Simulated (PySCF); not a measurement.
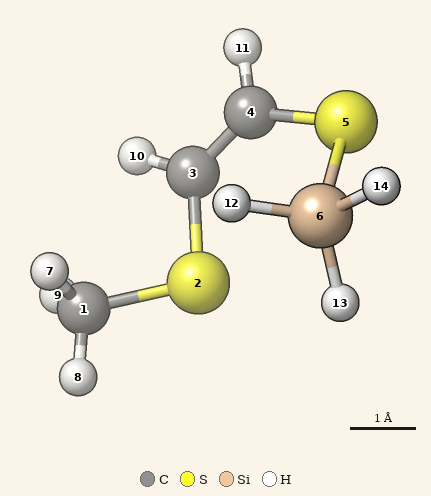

Figure 1. The structure as given in the input (ball-and-stick view, seen at a tilt; atoms are numbered from 1 in the order of the input).

**Run report: C$_{3}$H$_{8}$S$_{2}$Si, excited-state calculation**

C$_{3}$H$_{8}$S$_{2}$Si, computed with TDDFT HF/Sadlej pVTZ, vertical, gas phase, core orbitals frozen in the response (PySCF 2.14.0).

The geometry comes from this level: GFN2-xTB. It belongs to a series of runs on one base structure; here: HF/Sadlej pVTZ; 1 states; conv 1e-06; damp 0.1.

**Input file**
```
{"job": {"kind": "uv", "xc": "HF", "basis": "Sadlej pVTZ", "nstates": 1, "ntriplets": 5, "tda": false, "scf": {"conv": 1e-06, "damp": 0.1}}, "charge": 0, "multiplicity": 1}
C     -2.336682    -0.005077    -0.778764
S     -0.794274     0.950427    -0.639866
C     -0.517574     0.784117     1.085543
C      0.653170     0.871173     1.708333
S      2.251308     1.119478     1.038922
Si     2.291706     0.073644    -0.851827
H     -2.155490    -1.036954    -0.491776
H     -2.638641     0.044759    -1.819616
H     -3.100347     0.442761    -0.148968
H     -1.422869     0.633630     1.654112
H      0.683480     0.830208     2.786607
H      1.522007    -1.152206    -0.692737
H      1.846452     0.936034    -1.933135
H      3.717076    -0.212442    -0.938994
```

The first line tells a small driver script what to run in PySCF; the rest is the geometry in Å.

Hardware: 1 CPU thread, shared host.

Run as:
```bash
OMP_NUM_THREADS=1 python <driver script> task.json out
```

**Output**
```
damping 0.10 in the first 6 cycles
final grid: 112024 points
cycle   1  E = -1202.1809838831  dE =  9.165e-01  |g| = 4.502e-01  |ddm| = 1.011e+01
cycle   2  E = -1202.2565718890  dE = -7.559e-02  |g| = 1.797e-01  |ddm| = 2.457e+00
cycle   3  E = -1202.2674547718  dE = -1.088e-02  |g| = 7.324e-02  |ddm| = 7.444e-01
cycle   4  E = -1202.2694017578  dE = -1.947e-03  |g| = 3.277e-02  |ddm| = 3.787e-01
cycle   5  E = -1202.2697928012  dE = -3.910e-04  |g| = 1.502e-02  |ddm| = 1.503e-01
cycle   6  E = -1202.2698756688  dE = -8.287e-05  |g| = 8.710e-03  |ddm| = 8.905e-02
cycle   7  E = -1202.2698973585  dE = -2.169e-05  |g| = 5.389e-03  |ddm| = 4.668e-02
cycle   8  E = -1202.2699063723  dE = -9.014e-06  |g| = 1.173e-03  |ddm| = 1.898e-02
cycle   9  E = -1202.2699079470  dE = -1.575e-06  |g| = 2.907e-04  |ddm| = 1.167e-02
cycle  10  E = -1202.2699079916  dE = -4.457e-08  |g| = 9.410e-05  |ddm| = 1.436e-03
converged SCF energy = -1202.2699079916

Static polarisability (au): isotropic 103.590, principal 78.579 100.138 132.054

Singlet excitations
state   eV       nm        f      main configurations
  1   5.4275    228.4   0.05404   H->L+1 0.15, H->L+15 0.10, H->L+14 0.10

Triplet excitations (Tamm-Dancoff, eV): 3.2918 5.1104 5.6275 5.8031 6.0721
```

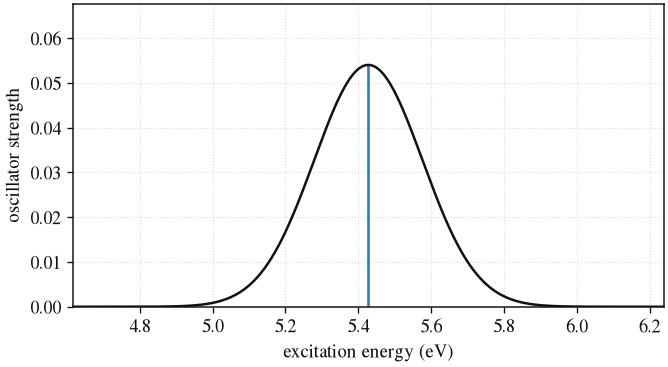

Figure 2. Computed excitations as sticks (degenerate states added up, dark ones marked on the axis), with a Gaussian envelope of 0.35 eV full width at half maximum, scaled to the tallest. Of the 1 states the lowest lies at 5.43 eV (f = 0.054); the strongest line is at 5.43 eV, or 228 nm (f = 0.054).

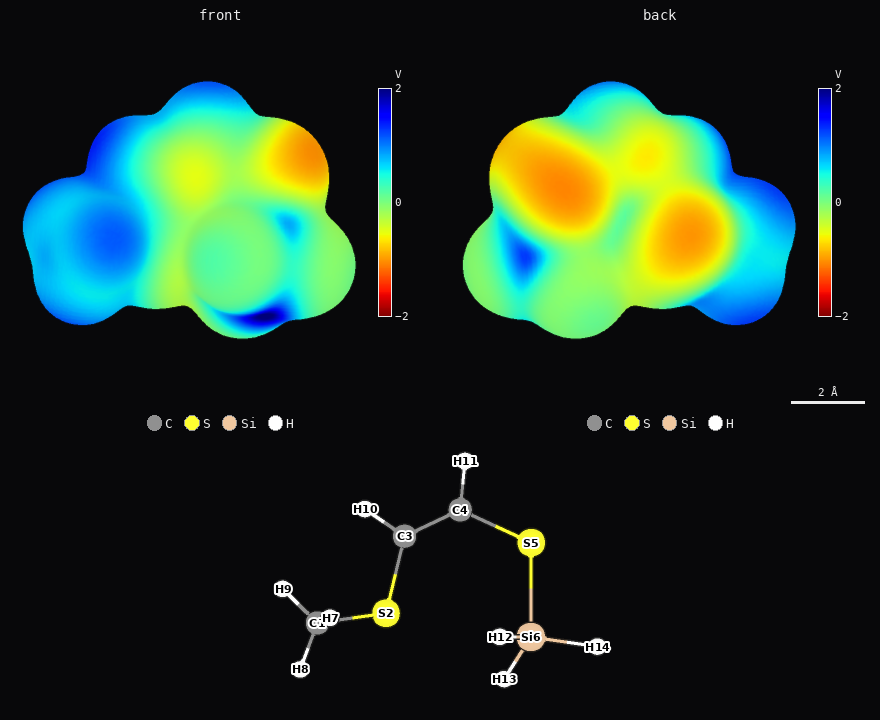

Figure 3. The electrostatic potential painted on the density surface at 0.002 e/bohr³, seen face on and from behind; red is negative and blue positive. The bare structure is drawn below in the same view. Its dipole moment is 3.12 D.

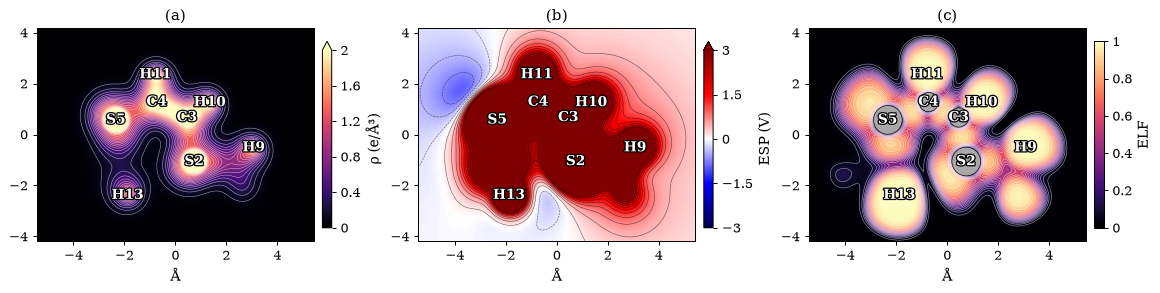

Figure 4. (a) total electron density; (b) molecular electrostatic potential; (c) electron localisation function on the plane of atoms C3, C4 and H11. Grey discs, where drawn, cover atomic cores. C–C (1.33 Å): ρ is about 2.4 e/Å³ halfway; the ELF peaks at about 0.95 between the atoms; a double or triple bond.

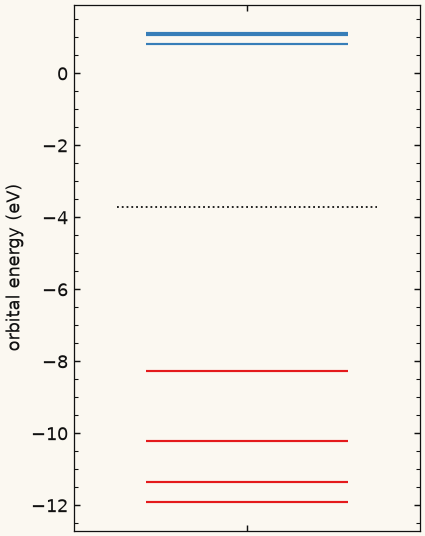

Figure 5. Orbital energies near the frontier; the dotted line parts filled from empty levels, and levels within 0.02 eV of each other stand side by side. Highest filled −8.26 eV, lowest empty 0.81 eV, 9.07 eV apart.

**Results in brief**

- outcome: converged
- total energy: −1202.269908 hartree
- HOMO: −8.26 eV
- LUMO: 0.81 eV
- dipole moment: 3.12 D
- mean polarisability: 103.59 a.u.
- lowest singlet excitation: 5.43 eV
- wall time: 19 s
- peak memory: 0.8 GiB

**Remarks**

Settings chosen away from the usual ones: HF/Sadlej pVTZ; 1 states; conv 1e-06; damp 0.1.

Hardware used: one thread of Arm Neoverse V2. The machine was shared with other jobs.
